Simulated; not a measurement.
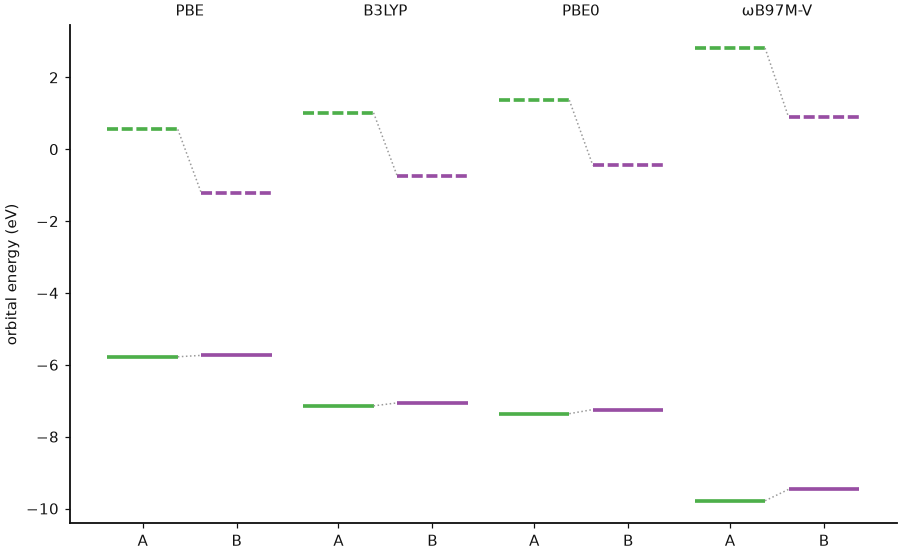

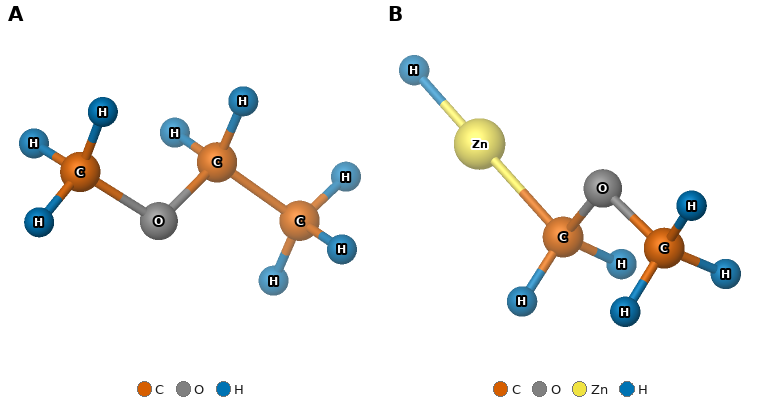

One change: A, C₃H₈O (SMILES CCOC), becomes B, C₂H₆OZn (SMILES CO[CH2][ZnH]). CH₃ on C is replaced by ZnH. HOMO (solid) and LUMO (dashed) computed in def2-TZVPP at PBE0-D4/def2-TZVP geometries, both minima by their frequencies, gas phase. Empty levels above zero depend strongly on the basis.

### What does the change do to HOMO and LUMO?

PBE: the HOMO rises by 0.04 eV, the LUMO falls by 1.77 eV, and the separation goes from 6.33 to 4.52 eV. B3LYP: the HOMO rises by 0.08 eV, the LUMO falls by 1.75 eV, and the separation goes from 8.16 to 6.33 eV. PBE0: the HOMO rises by 0.11 eV, the LUMO falls by 1.82 eV, and the separation goes from 8.73 to 6.80 eV. ωB97M-V: the HOMO rises by 0.32 eV, the LUMO falls by 1.92 eV, and the separation goes from 12.60 to 10.36 eV.

### Do the functionals agree on the effect?

They agree on the direction for both levels; the HOMO shift lies between 0.04 and 0.32 eV and the LUMO shift between −1.92 and −1.75 eV, while the separations themselves differ by up to 6.3 eV between functionals.

Caveats: one conformer of each flexible molecule.
